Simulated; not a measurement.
# Counting the atoms in a cell of BaZrSe₃

BaZrSe₃, cubic, space group Pm3̄m (No. 221), a = 5.199 Å. This is the relaxed structure, by PBEsol.

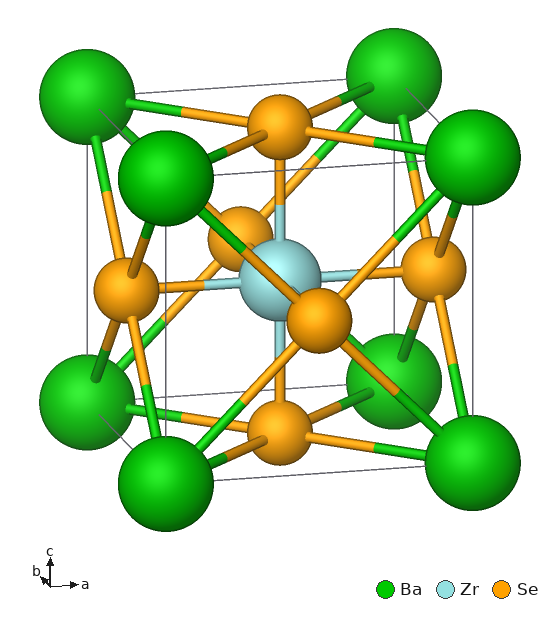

An atom on a face belongs half to this cell, one on an edge a quarter and one at a corner an eighth, since the neighbouring cells share it. That gives:

| element | place | drawn | share of each | atoms |
| --- | --- | --- | --- | --- |
| Ba | at a corner | 8 | 1/8 | 1 |
| Zr | inside | 1 | 1 | 1 |
| Se | on a face | 6 | 1/2 | 3 |

So the cell holds 1 Ba, 1 Zr and 3 Se, which is one formula unit of BaZrSe₃.

Its volume is 140.56 Å³ and the atoms in it weigh 465.46 u, so the density is 465.46 × 1.6605 / 140.56 = 5.50 g/cm³.

The structure was constructed for the calculation and doesn't come from an experiment.

Run time: 13 s on 4 threads of Arm Neoverse V2, shared host (cell relaxation, PBEsol, BaZrSe3, 5 atoms, k-mesh 8×8×8, cutoff 420 eV).
